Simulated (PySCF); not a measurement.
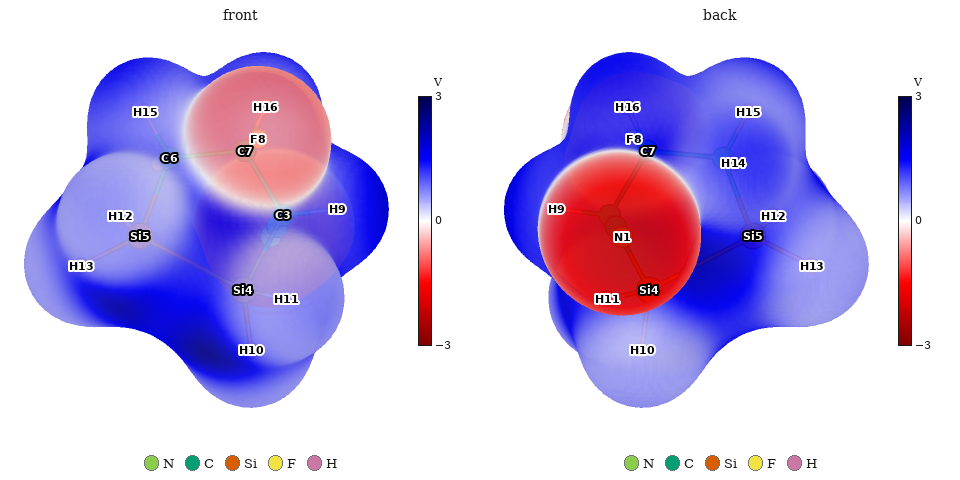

C4H8FNSi2. The electrostatic potential painted on the density surface at 0.004 e/bohr³, seen from the front and from behind; the colour scale runs from red (negative) to blue (positive).

Geometry: GFN2-xTB.

The calculation used PBE0/pcSseg-1, SCF density, gas phase, non-relativistic (PySCF 2.14.0).

```xyz
16

N     2.8852   -0.6181    0.9102
C     2.0687   -0.3805    0.1425
C     1.0295   -0.0580   -0.7772
Si    0.2766    1.6912   -0.3585
Si   -1.4126    0.7769    0.9442
C    -0.8129   -1.0268    0.6639
C    -0.0992   -1.0887   -0.6772
F    -1.0165   -0.7961   -1.6799
H     1.4438   -0.0777   -1.7886
H     1.3513    2.4813    0.2472
H    -0.0503    2.3037   -1.6498
H    -2.7768    0.9230    0.4287
H    -1.4233    1.0623    2.3819
H    -0.1068   -1.3330    1.4363
H    -1.6296   -1.7483    0.6655
H     0.2653   -2.1023   -0.9006
```

Describe the electrostatic potential map.

The most negative region (about −2.0 V) lies over N1, the most positive (about +2.2 V) over Si4. N1 is a likely acceptor of a hydrogen bond.

Time and hardware: the PBE0/pcSseg-1 NMR shielding run behind this (16 atoms in its input) needed 1.8 min of wall time on one thread of AMD EPYC, with a peak memory of 0.85 GiB. The host was shared, so the time is rough.
